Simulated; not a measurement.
**Cl···C₂H₄O (SMILES [Cl-].CC=O) (charge −1): density, localisation and related maps**

Input

```
crystal:
  periodic: [false, false, false]
  atoms:
    - {symbol: Cl, position_ang: [0.111602, -0.909646, -2.804440]}
    - {symbol: C, position_ang: [-0.514036, 0.508964, 0.242569]}
    - {symbol: C, position_ang: [0.650926, -0.326645, 0.641134]}
    - {symbol: O, position_ang: [1.321668, -0.146090, 1.633574]}
    - {symbol: H, position_ang: [-0.416886, 0.733834, -0.826635]}
    - {symbol: H, position_ang: [-0.608552, 1.393006, 0.875169]}
    - {symbol: H, position_ang: [-1.417435, -0.108086, 0.308482]}
    - {symbol: H, position_ang: [0.872612, -1.145237, -0.069854]}
basis:
  gaussian: {orbitals: "def2-TZVPPD.json"}
total_charge: -1
hamiltonian: {xc: pbe0, dispersion: d4}
output: {orbitals: {seedname: orbitals}}
```

Launched as:

```sh
dft run in.yaml --threads 4 --pin off --events-out ev --progress --plain --max-ram 9574MiB
```

Geometry: PBE0-D4/def2-TZVPD.

All numbers below come from RKS PBE0-D4/def2-TZVPPD.

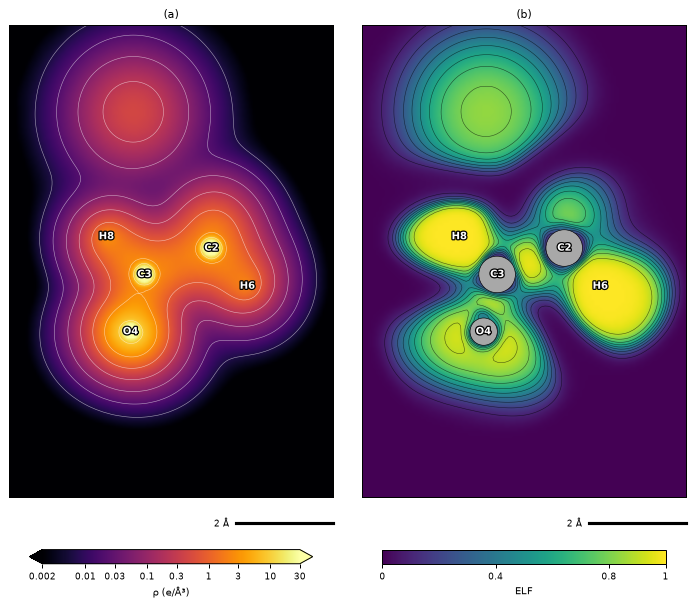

Figure 1. (a) total electron density; (b) ELF on the plane of atoms C2, C3 and H8. Grey discs cover the atomic cores in the ELF map.

Read the bonding off the picture.

Answer.
- The plane passes through C, O and H nuclei.
- C–O (1.21 Å): the density is about 3.4 e/Å³ at the midpoint; the ELF peaks at about 0.85 between the atoms (a multiple bond).
- C–C (1.49 Å): ρ is about 1.8 e/Å³ halfway; the ELF peaks at about 0.95 between the atoms; a shared electron pair.
- C–H (1.09 Å): ρ at the midpoint is about 2 e/Å³; the ELF climbs to about 1 towards the hydrogen, as it does in any bond to H: an ordinary covalent bond to hydrogen.
- The ELF also peaks beside O4, away from the bonds: lone-pair regions.

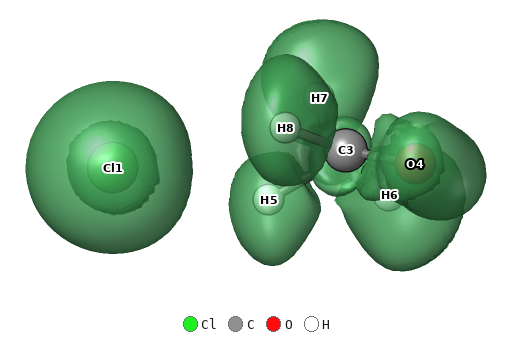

Figure 2. Isosurface of the electron localisation function at 0.75 (green), seen from one side. Core shells and regions of very low density are left out.

Describe the localisation domains.

Answer. At this value the surface marks out one region between bonded C–C atoms (shared pairs), four regions around hydrogen nuclei, one region on O in which the atom's valence shell and bonds are merged and one region wrapped around Cl (its valence shell). Profiles from the grid: Cl1···H5 (2.63 Å): the ELF dips to about 0.05 between them; a weak contact between the two molecules.

The PBE0-D4/def2-TZVPPD run behind this (8 atoms in its input) took 1.9 s of wall time on 4 threads of Arm Neoverse V1. The host was shared, so the time is rough. The program was a development build.
